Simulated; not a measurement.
**Simulated STM of Nb(321)**

What would an STM show on Nb(321) at several biases?

Calculated with an electronic-structure code; plane-wave DFT, PBE-D3(BJ), built-in PAW, in the first sound run; inputs show where later runs differ.

### Step 1. Set-up

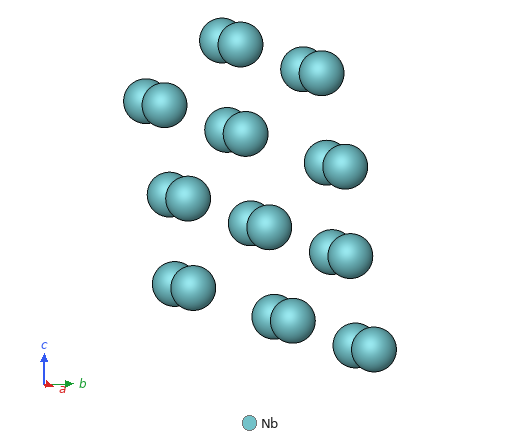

Start, viewed from the side, with the c axis up; niobium teal. 2×1×1 cells are drawn.

The cell holds 11 atoms: 11 Nb. Cell: a = 2.858 Å, b = 7.192 Å, c = 25.820 Å, α = 90.0°, β = 90.0°, γ = 97.6°. Vacuum lies along c.

### Step 2. Relaxation

The structure is relaxed first, because levels and dipoles at a surface follow the positions of the outer atoms.

Contents of input.yaml:

```yaml
crystal:
  lattice:
    - [2.85788383, 0.0, 0.0]
    - [-0.95262794, 7.12881477, 0.0]
    - [0.0, 0.0, 25.8196209831]
  atoms:
    - { symbol: Nb, position: [0.64285714, 0.92857143, 0.3292070014] }
    - { symbol: Nb, position: [0.85714286, 0.57142857, 0.3633656011] }
    - { symbol: Nb, position: [0.07142857, 0.21428571, 0.3975242008] }
    - { symbol: Nb, position: [0.28571429, 0.85714286, 0.4316828005] }
    - { symbol: Nb, position: [0.5, 0.5, 0.4658414003] }
    - { symbol: Nb, position: [0.71428571, 0.14285714, 0.5] }
    - { symbol: Nb, position: [0.92857143, 0.78571429, 0.5341585997] }
    - { symbol: Nb, position: [0.14285714, 0.42857143, 0.5683171995] }
    - { symbol: Nb, position: [0.35714286, 0.07142857, 0.6024757992] }
    - { symbol: Nb, position: [0.57142857, 0.71428571, 0.6366343989] }
    - { symbol: Nb, position: [0.78571429, 0.35714286, 0.6707929986] }
kpoints:
  mp_grid: { grid: [10, 4, 1] }
hamiltonian:
  xc: pbe
  dispersion: d3bj
scf:
  occupations: { method: fermi_dirac, width: 0.1 }
  convergence: { dr2_threshold: 1.0e-08 }
efield:
  axis: 3
  dipole_correction: true
  ramp_position: 0.97
  ramp_width: 0.06
relax:
  f_tol: 0.015
  max_steps: 90
  constraints: [{ sites: [0, 1, 2] }]
output:
  write_potential: true
  write_density: true
  volumetric_format: npy
```

Started as:

```bash
dft run input.yaml --threads 4 --pin off --max-ram 6144MiB --backend cpu --events-out ev --progress --plain --runs-dir out
```

Numbers of over 12 decimals in the logs are rounded to 6 here.

What it wrote:

```text
Engine: dft, x86_64-unknown-linux-gnu
Pseudopotentials: kind: paw
Pseudopotential: Nb, paw, valence charge 13, recommended cutoff 420 eV (normal), Nb.paw
Functional definition: PBE
  parameter kappa = 0.804
  parameter beta = 0.066725
  exchange = pbe_x(kappa = kappa, mu = beta*pi^2/3)
  correlation = pbe_c(beta = beta)
Crystal: 11 atoms, lattice volume = 526.032 Å³
Basis set: ecut = 420 eV, 10283 PW (Γ), exchange–correlation on 40×100×360 points (8 copies of the dense FFT grid, shifted against one another)
Bands: 86, of which v1, the nominal top of the filled ones, is band 72 counted from 1 (71 counted from 0)
Symmetry: 1 space group operations
k-points: 22 of 40 (time reversal used)
Non-local potential: Nb, projectors of the file, l = 0: 3, l = 1: 2, l = 2: 2, l = 3: 1
PAW form: soft (Blöchl's): semilocal exchange-correlation on the pseudo side does not see the compensation charge
PAW one-centre angular grid: Nb, 590 points (default); XC on 64 Gauss nodes
Initial density: superposition of atomic densities (neutral atoms: chi_scale 0, normalization atom), corrected by the library's trained network
Initial wavefunctions: pseudopotential atomic-orbital guess
Functional: x = pbe(κ = 0.804, μ = 0.219515), c = pbe(β = 0.066725)
SCF iter   1: F=—  HF=-50075.413980 eV  |F-HF|=—  |Δ(HF+E_count)|=         —  Δρ=8.96e-3  dr2=8.19e0  ethr=1.77e-3  p=-0.000 e·Å  D=-5.30e-10 V/Å  ΔV_dip=0.00 eV  dr2_dipole=3.97e-11  V_vac-E_F(+/−)=4.33/4.33 eV  ⟨swp⟩=10.0  Hψ=8946  notcnv=0  defer=1
efield: sawtooth ramp at fractional position 0.9700 (set: `efield.ramp_position`, or a place that a band, a saddle search or an elastic batch's reference lends), width 0.0600; the density the first Hamiltonian is built on has a dipole p = -0.000 e·Å; the dipole correction subtracts the counter field D = -5.30e-10 V/Å, which shifts the + side's vacuum level by +0.00 eV against the − side's; the planar-averaged density in the ramp window peaks in size at 1.9e-5 e/Å³
preconditioner: auto → LDOS  [metal: Δε(μ)=0.016 eV  Ē_g=3.091 eV  σ=0.100 eV  W_gap=0.04  n_scr=74 (ndim 8)  ℏωp=12.0 eV  f_vac=0.539  D(μ)=14.02/eV (n_scr^D=74)  β→1.0]
SCF iter   2: F=—  HF=-50075.206123 eV  |F-HF|=—  |Δ(HF+E_count)|=   2.08e-1  Δρ=2.96e-3  dr2=3.93e-1  ethr=1.77e-3  p=0.000 e·Å  D=2.12e-5 V/Å  ΔV_dip=-0.00 eV  dr2_dipole=2.87e-6  V_vac-E_F(+/−)=3.84/3.84 eV  ⟨swp⟩=3.4  Hψ=2433  notcnv=0
SCF iter   3: F=—  HF=-50075.198345 eV  |F-HF|=—  |Δ(HF+E_count)|=   7.78e-3  Δρ=6.36e-4  dr2=1.41e-2  ethr=2.75e-4  p=-0.000 e·Å  D=-1.91e-5 V/Å  ΔV_dip=0.00 eV  dr2_dipole=1.03e-7  V_vac-E_F(+/−)=3.92/3.92 eV  ⟨swp⟩=1.7  Hψ=1982  notcnv=0
SCF iter   4: F=—  HF=-50075.198637 eV  |F-HF|=—  |Δ(HF+E_count)|=   2.92e-4  Δρ=1.59e-4  dr2=2.07e-4  ethr=9.89e-6  p=0.000 e·Å  D=6.03e-6 V/Å  ΔV_dip=-0.00 eV  dr2_dipole=6.44e-8  V_vac-E_F(+/−)=3.88/3.89 eV  ⟨swp⟩=2.1  Hψ=2446  notcnv=0
SCF iter   5: F=—  HF=-50075.198673 eV  |F-HF|=—  |Δ(HF+E_count)|=   3.59e-5  Δρ=5.48e-5  dr2=4.84e-5  ethr=1.45e-7  p=-0.000 e·Å  D=-3.06e-6 V/Å  ΔV_dip=0.00 eV  dr2_dipole=1.21e-8  V_vac-E_F(+/−)=3.88/3.88 eV  ⟨swp⟩=3.4  Hψ=3777  notcnv=0
SCF iter   6: F=—  HF=-50075.198671 eV  |F-HF|=—  |Δ(HF+E_count)|=   2.10e-6  Δρ=2.00e-5  dr2=8.33e-6  ethr=3.38e-8  p=0.000 e·Å  D=2.84e-7 V/Å  ΔV_dip=-0.00 eV  dr2_dipole=9.75e-11  V_vac-E_F(+/−)=3.88/3.88 eV  ⟨swp⟩=2.6  Hψ=3362  notcnv=0
SCF iter   7: F=—  HF=-50075.198663 eV  |F-HF|=—  |Δ(HF+E_count)|=   8.49e-6  Δρ=4.72e-6  dr2=3.53e-7  ethr=5.83e-9  p=-0.000 e·Å  D=-7.16e-8 V/Å  ΔV_dip=0.00 eV  dr2_dipole=1.93e-11  V_vac-E_F(+/−)=3.88/3.88 eV  ⟨swp⟩=2.0  Hψ=2330  notcnv=0
SCF iter   8: F=—  HF=-50075.198663 eV  |F-HF|=—  |Δ(HF+E_count)|=   2.62e-7  Δρ=1.59e-6  dr2=2.43e-8  ethr=2.47e-10  p=0.000 e·Å  D=2.11e-8 V/Å  ΔV_dip=-0.00 eV  dr2_dipole=1.05e-12  V_vac-E_F(+/−)=3.88/3.88 eV  ⟨swp⟩=2.5  Hψ=3091  notcnv=0
SCF iter   9: F=-50075.198663 eV  HF=-50075.198663 eV  |F-HF|=4.08e-9  |Δ(HF+E_count)|=   3.87e-8  Δρ=5.44e-7  dr2=3.96e-9  ethr=6.99e-12  p=-0.000 e·Å  D=-4.63e-8 V/Å  ΔV_dip=0.00 eV  dr2_dipole=4.94e-14  V_vac-E_F(+/−)=3.88/3.88 eV  ⟨swp⟩=10.4  Hψ=13504  notcnv=0
SCF 1 converged in 9 iterations: F = -50075.198663 eV  dr2 = 3.96e-9
  greatest PAW one-centre occupation: 0.998 electrons in one spin orbital (limit 2), on the Nb atom at site 5 (counted from 0), in its partial waves of l = 0
relax step   1: F+E_penalty+E_count = -50075.19866307 eV  Δ(F+E_penalty+E_count) = +0.000e0 eV  max|allowed force component| = 1.352e0 eV/Å  Δτ_max = 0.0000 Å  (9 SCF iters, accepted)
Initial density: handed on by an earlier stage of this run
Initial wavefunctions: those handed on with the density
iter 1 solved again at ethr=6.26e-4 eV; its pass at ethr=3.10e-3 eV (dr2=8.95e-1 eV) is discarded
SCF iter   1: F=—  HF=-50075.464062 eV  |F-HF|=—  |Δ(HF+E_count)|=         —  Δρ=7.56e-3  dr2=1.05e0  ethr=6.26e-4  p=-0.000 e·Å  D=-7.18e-8 V/Å  ΔV_dip=0.00 eV  dr2_dipole=2.70e-2  V_vac-E_F(+/−)=3.90/3.90 eV  ⟨swp⟩=1.4  Hψ=6007  notcnv=0
efield: sawtooth ramp at fractional position 0.9700 (set: `efield.ramp_position`, or a place that a band, a saddle search or an elastic batch's reference lends), width 0.0600; the density the first Hamiltonian is built on has a dipole p = -0.000 e·Å; the dipole correction subtracts the counter field D = -7.18e-8 V/Å, which shifts the + side's vacuum level by +0.00 eV against the − side's; the planar-averaged density in the ramp window peaks in size at 1.3e-6 e/Å³
eigensolver tolerance schedule calibrated: the retry pair's looser diagonalisation under-reported the residual by θ = 0.15 (0.21/decade); ethr = c·dr2/N_el runs at the constant in force after the calibration composes with the one it found (an armed cap, an earlier calibration), c = 2.2e-2
preconditioner: auto → LDOS  [metal: Δε(μ)=0.002 eV  Ē_g=3.083 eV  σ=0.100 eV  W_gap=0.00  n_scr=74 (ndim 8)  ℏωp=12.0 eV  f_vac=0.545  D(μ)=15.42/eV (n_scr^D=94)  β→1.0]
SCF iter   2: F=—  HF=-50075.398656 eV  |F-HF|=—  |Δ(HF+E_count)|=   6.54e-2  Δρ=2.96e-3  dr2=1.40e-1  ethr=1.62e-4  p=-0.001 e·Å  D=-5.13e-4 V/Å  ΔV_dip=0.01 eV  dr2_dipole=1.70e-3  V_vac-E_F(+/−)=3.90/3.89 eV  ⟨swp⟩=3.4  Hψ=4322  notcnv=0
SCF iter   3: F=—  HF=-50075.387708 eV  |F-HF|=—  |Δ(HF+E_count)|=   1.09e-2  Δρ=1.30e-3  dr2=3.15e-2  ethr=2.16e-5  p=-0.009 e·Å  D=-3.10e-3 V/Å  ΔV_dip=0.08 eV  dr2_dipole=8.22e-5  V_vac-E_F(+/−)=3.98/3.90 eV  ⟨swp⟩=3.0  Hψ=4119  notcnv=0
[...]
relax step   3: F+E_penalty+E_count = -50075.46955457 eV  Δ(F+E_penalty+E_count) = -8.666e-2 eV  max|allowed force component| = 1.762e-1 eV/Å  Δτ_max = 0.1923 Å  (10 SCF iters, accepted)
[...]
relax step   4: F+E_penalty+E_count = -50075.46944658 eV  Δ(F+E_penalty+E_count) = +1.080e-4 eV  max|allowed force component| = 1.689e-1 eV/Å  Δτ_max = 0.1976 Å  (10 SCF iters, rejected (line search))
[...]
relax step   5: F+E_penalty+E_count = -50075.48078258 eV  Δ(F+E_penalty+E_count) = -1.123e-2 eV  max|allowed force component| = 3.216e-2 eV/Å  Δτ_max = 0.0680 Å  (9 SCF iters, accepted)
[...]
relax step   6: F+E_penalty+E_count = -50075.48148262 eV  Δ(F+E_penalty+E_count) = -7.000e-4 eV  max|allowed force component| = 1.867e-2 eV/Å  Δτ_max = 0.0245 Å  (7 SCF iters, accepted)
[...]
relax step   7: F+E_penalty+E_count = -50075.48142957 eV  Δ(F+E_penalty+E_count) = +5.305e-5 eV  max|allowed force component| = 2.759e-2 eV/Å  Δτ_max = 0.0200 Å  (7 SCF iters, rejected (line search))
SCF iter   1: F=—  HF=-50075.482043 eV  |F-HF|=—  |Δ(HF+E_count)|=         —  Δρ=5.37e-4  dr2=4.55e-3  ethr=2.75e-5  p=-0.016 e·Å  D=-5.54e-3 V/Å  ΔV_dip=0.14 eV  dr2_dipole=6.36e-4  V_vac-E_F(+/−)=4.03/3.88 eV  ⟨swp⟩=2.0  Hψ=3175  notcnv=0
efield: sawtooth ramp at fractional position 0.9700 (set: `efield.ramp_position`, or a place that a band, a saddle search or an elastic batch's reference lends), width 0.0600; the density the first Hamiltonian is built on has a dipole p = -0.016 e·Å; the dipole correction subtracts the counter field D = -5.54e-3 V/Å, which shifts the + side's vacuum level by +0.14 eV against the − side's; the planar-averaged density in the ramp window peaks in size at 6.3e-7 e/Å³
preconditioner: auto → LDOS  [metal: Δε(μ)=0.009 eV  Ē_g=3.143 eV  σ=0.100 eV  W_gap=0.02  n_scr=74 (ndim 8)  ℏωp=12.0 eV  f_vac=0.552  D(μ)=14.79/eV (n_scr^D=80)  β→1.0]
SCF iter   2: F=—  HF=-50075.481737 eV  |F-HF|=—  |Δ(HF+E_count)|=   3.05e-4  Δρ=1.77e-4  dr2=2.58e-4  ethr=3.18e-6  p=-0.017 e·Å  D=-5.71e-3 V/Å  ΔV_dip=0.15 eV  dr2_dipole=4.89e-7  V_vac-E_F(+/−)=4.03/3.88 eV  ⟨swp⟩=2.5  Hψ=3136  notcnv=0
SCF iter   3: F=—  HF=-50075.481730 eV  |F-HF|=—  |Δ(HF+E_count)|=   7.37e-6  Δρ=8.15e-5  dr2=1.01e-4  ethr=1.80e-7  p=-0.016 e·Å  D=-5.63e-3 V/Å  ΔV_dip=0.15 eV  dr2_dipole=5.80e-6  V_vac-E_F(+/−)=4.03/3.88 eV  ⟨swp⟩=3.0  Hψ=3575  notcnv=0
SCF iter   4: F=—  HF=-50075.481720 eV  |F-HF|=—  |Δ(HF+E_count)|=   1.02e-5  Δρ=2.98e-5  dr2=8.92e-6  ethr=7.04e-8  p=-0.016 e·Å  D=-5.63e-3 V/Å  ΔV_dip=0.15 eV  dr2_dipole=4.21e-7  V_vac-E_F(+/−)=4.03/3.88 eV  ⟨swp⟩=2.0  Hψ=2590  notcnv=0
SCF iter   5: F=—  HF=-50075.481699 eV  |F-HF|=—  |Δ(HF+E_count)|=   2.05e-5  Δρ=7.15e-6  dr2=9.16e-7  ethr=6.24e-9  p=-0.016 e·Å  D=-5.63e-3 V/Å  ΔV_dip=0.15 eV  dr2_dipole=3.17e-8  V_vac-E_F(+/−)=4.03/3.88 eV  ⟨swp⟩=2.0  Hψ=3327  notcnv=0
SCF iter   6: F=—  HF=-50075.481699 eV  |F-HF|=—  |Δ(HF+E_count)|=   1.44e-7  Δρ=2.01e-6  dr2=4.24e-8  ethr=6.41e-10  p=-0.016 e·Å  D=-5.63e-3 V/Å  ΔV_dip=0.15 eV  dr2_dipole=8.07e-10  V_vac-E_F(+/−)=4.03/3.88 eV  ⟨swp⟩=2.0  Hψ=2338  notcnv=0
SCF iter   7: F=-50075.481700 eV  HF=-50075.481700 eV  |F-HF|=2.90e-9  |Δ(HF+E_count)|=   3.10e-8  Δρ=5.44e-7  dr2=3.88e-9  ethr=6.99e-12  p=-0.016 e·Å  D=-5.62e-3 V/Å  ΔV_dip=0.15 eV  dr2_dipole=6.16e-10  V_vac-E_F(+/−)=4.03/3.88 eV  ⟨swp⟩=10.3  Hψ=13822  notcnv=0
SCF 8 converged in 7 iterations: F = -50075.481700 eV  dr2 = 3.88e-9
relax step   8: F+E_penalty+E_count = -50075.48169951 eV  Δ(F+E_penalty+E_count) = -2.169e-4 eV  max|allowed force component| = 6.054e-3 eV/Å  Δτ_max = 0.0098 Å  (7 SCF iters, accepted)
NSCF: frozen V_eff on 22 k-points
the band table was solved once a step of the walk had ended and its energy, with any forces and stress, was formed, with the checks that follow a solve (8649 applications of the Hamiltonian). They found nothing against the state; the energy, forces and stress were not computed again (output.eigenvalues in the input reference)
WARN: The output density's exchange-correlation potential varies sharply where the density is thin. Do not read a vacuum level from v_tot or v_xc, or from such a field of the output density. On a cell that repeats whose density bears no net charge and no dipole along the vacuum's axis use v_es (v_loc + v_h of the components); under efield.dipole_correction with no amplitude use v_es + v_field, which holds any externa [...]
SCF converged after 7 iterations
Free energy (F): -50075.481700 eV
Harris-Foulkes:  -50075.481700 eV  (|F-HF|=2.90e-9)
Internal energy: -50074.997775 eV  (E = F + TS)
E sigma→0 (E₀):  -50075.239737 eV
Entropy (-TS):   -0.483924 eV (-43.993 meV/atom)
Fermi energy:    4.372827 eV
Dipole field:    D = -0.005602 V/Å  (p = -0.016285 e·Å, saw-weighted, corrected)
Work function:   Φ+ = 4.0298 eV   Φ− = 3.8852 eV
Levels:          The Fermi level and band energies are counted from a zero that moves with the ramp; work functions are not
--- Per-component energies (eV) ---
  E_band       = -2675.685535
  E_kinetic    = 4341.714817
  E_local      = -165454.133767  (includes V_loc(G=0)·N_el)
  E_nonlocal   = 1326.837336
  E_hartree    = 80316.732235
  E_xc         = -1926.377001
  E_vxc        = -2336.242943  (∫ρ·V_xc dr)
  E_paw        = -33809.678264  (= ΣΔE_a)
  E_vpaw       = -1187.219453  (= ΣTr[D̂ρ^β])
  E_aug_tail   = 0.000075  (compensation charges beyond the density's cutoff)
  E_efield     = 0.000046  (sawtooth field / dipole correction)
  E_vefield    = -0.098029  (∫n·V_field dr)
  E_ewald      = 65136.009191
  E_disp       = -6.102443  (pairwise vdW)
  E_smearing   = -0.483924  (= −TS)
  E_closure    = -0.000000  (closes the sum)
  Σ components = -50075.481700   (vs F -50075.481700, Δ=0.00e0)
--- Forces (eV/Å), atoms counted from 1 ---
  atom   1  Nb    -0.01632973    -0.22037659     0.98110516
  atom   2  Nb     0.06091479     0.29278755    -0.34079228
  atom   3  Nb    -0.05102664    -0.07341264    -0.63634466
  atom   4  Nb     0.00263289    -0.00150981     0.00090576
  atom   5  Nb    -0.00003533    -0.00214507    -0.00310854
  atom   6  Nb     0.00271804     0.00466599    -0.00564643
  atom   7  Nb    -0.00355569     0.00152960     0.00176582
  atom   8  Nb    -0.00186343    -0.00605378     0.00546998
  atom   9  Nb     0.00103387     0.00231218    -0.00047137
  atom  10  Nb     0.00407983     0.00215288    -0.00113206
  atom  11  Nb     0.00142270     0.00004670    -0.00176644
  max |Σ_I F_I| component: 1.51e-5 eV/Å
--- Band table (eV; the first three rows and the last of 22) ---
  k-point 0: bands = [... 68 lower, 4.1840, 4.2941, 4.3212, 4.4576, 4.4958, 4.5702, 4.7462, 4.9623, ... 10 higher]
  k-point 1: bands = [... 68 lower, 3.9808, 4.2235, 4.3053, 4.4183, 4.4991, 4.6519, 4.7022, 4.9318, ... 10 higher]
  k-point 2: bands = [... 68 lower, 4.0474, 4.1993, 4.2375, 4.2661, 4.4209, 4.4936, 4.8922, 5.1229, ... 10 higher]
  k-point 21: bands = [... 68 lower, 4.0588, 4.1982, 4.5066, 4.5897, 4.9628, 5.1134, 5.5562, 5.6579, ... 10 higher]
--- Relaxed structure (8 steps of the walk, 6 accepted, 0 SCFs on fresh bases) ---
  F+E_penalty+E_count = -50075.48169951 eV   max|allowed force component| = 6.054e-3 eV/Å
  atoms:
    - { symbol: Nb, position: [0.64285714, 0.928571, 0.3292070014] }
    - { symbol: Nb, position: [0.857143, 0.57142857, 0.363366] }
    - { symbol: Nb, position: [0.07142857, 0.21428571, 0.3975242008] }
    - { symbol: Nb, position: [0.292019, 0.857479, 0.426714] }
    - { symbol: Nb, position: [0.498750, 0.500078, 0.461799] }
    - { symbol: Nb, position: [0.722599, 0.140839, 0.496195] }
    - { symbol: Nb, position: [0.950496, 0.790177, 0.529526] }
    - { symbol: Nb, position: [0.157277, 0.432834, 0.561285] }
    - { symbol: Nb, position: [0.382993, 0.072298, 0.597268] }
    - { symbol: Nb, position: [0.596725, 0.712599, 0.629394] }
    - { symbol: Nb, position: [0.811060, 0.372131, 0.655539] }
```

It took 2.2 min on 4 threads of Intel Xeon Platinum 8375C at 2.90GHz (Ice Lake), shared host; peak memory 1.6 GiB; 8.5 min of CPU time.

Relaxation path:

```
step  energy less that of the first step (eV)  largest force component (eV/Å)
   1                                   0.0000                          1.3522
   2                                  -0.1842                          0.5966
   3                                  -0.2709                          0.1762
   4                                  -0.2708                          0.1689
   5                                  -0.2821                          0.0322
   6                                  -0.2828                          0.0187
   7                                  -0.2828                          0.0276
   8                                  -0.2830                          0.0061
```

Relaxation steps 4, 7 were tried and not accepted.

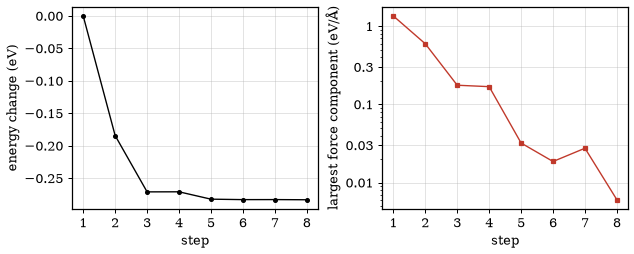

Energy and largest force along the relaxation.

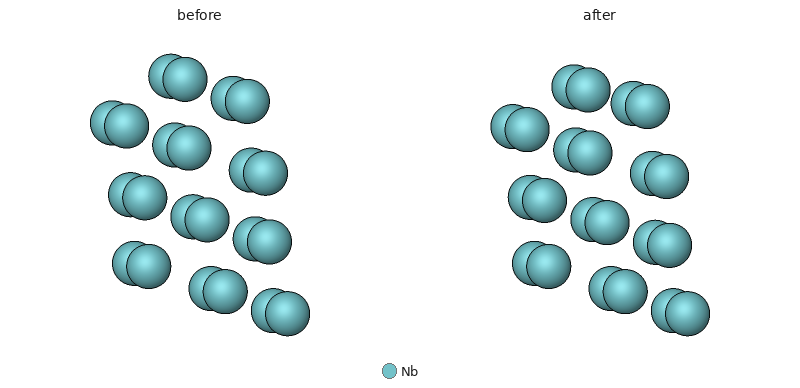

The structure before and after the relaxation, drawn at the same scale.

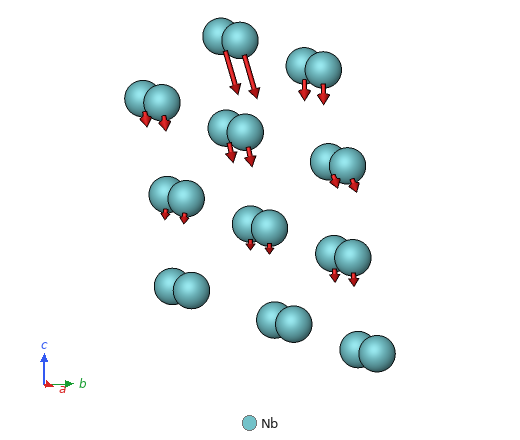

Displacements in the relaxation, exaggerated; the longest in the cell stands for 0.41 Å. 2×1×1 cells are drawn.

The atoms that moved most (Å):

```
atom      dx      dy      dz  length
Nb11   0.058   0.107  -0.394   0.412
Nb10   0.074  -0.012  -0.187   0.201
 Nb8   0.037   0.030  -0.182   0.188
 Nb9   0.073   0.006  -0.134   0.153
 Nb7   0.058   0.032  -0.120   0.137
 Nb4   0.018   0.002  -0.128   0.130
 Nb5  -0.004   0.001  -0.104   0.104
 Nb6   0.026  -0.014  -0.098   0.103
```

Numbers from this step:

| Item | Value |
| --- | --- |
| energy at zero smearing | -50075.2397 eV |
| work function, upper face | 4.030 eV |
| work function, lower face | 3.885 eV |
| dipole along the normal | -0.01629 e·Å |
| step between the vacuum levels | 0.1446 eV |

The relaxation took 8 steps and lowered the energy by 0.28 eV; the largest force on the free atoms ends at 0.0061 eV/Å.

The work function of the upper face is 4.03 eV.

(Continued in part 2 of 3.)

[Logs are printed without paths, hosts, clocks, repeated set-up lines and the standing remarks that a program may print on its own settings, such as how far it seeks lower states.]

[Hosts, paths, dates, database ids (printed as entryN), source tags and the programs' standing remarks are cut or masked in the printed files.]
